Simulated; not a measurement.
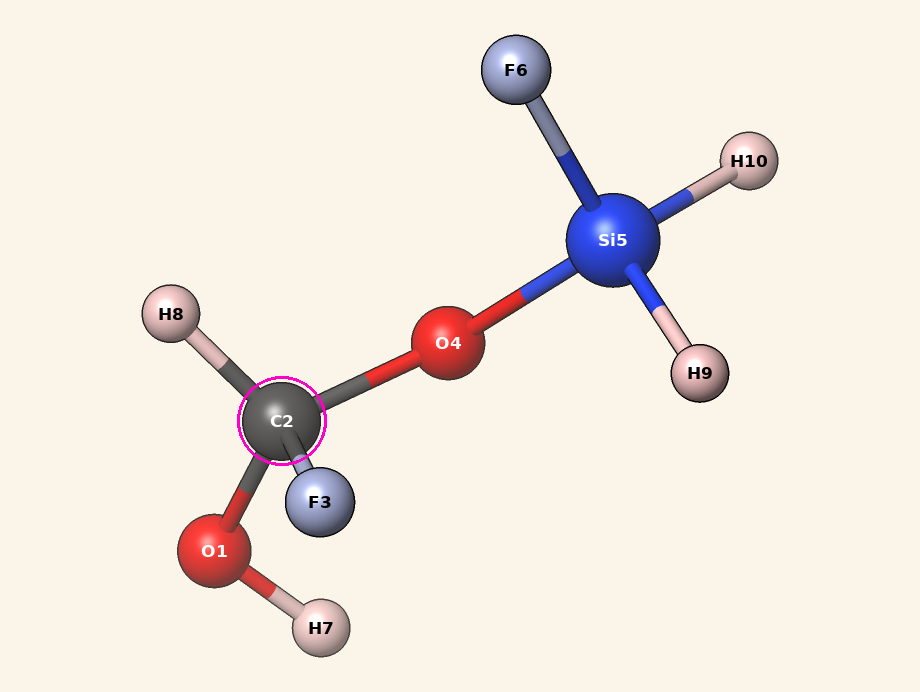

Atoms fade into the background with distance from the viewer. Circles mark the stereogenic atoms. The computed structure is the end point of a PBE-D4/def2-SVP optimisation. No frequency run is at hand to confirm it as a minimum.

Question: Assign CIP descriptors.

Answer: C2: R (priorities F3 > O4 > O1 > H8).

Question: Write the isomeric SMILES.

Answer: O[C@@H](F)O[SiH2]F

Run time: the run behind this (10 atoms in its input) needed 10 s of wall time on 4 threads of Intel Xeon Platinum 8488C. The host was shared, and the program was a development build.
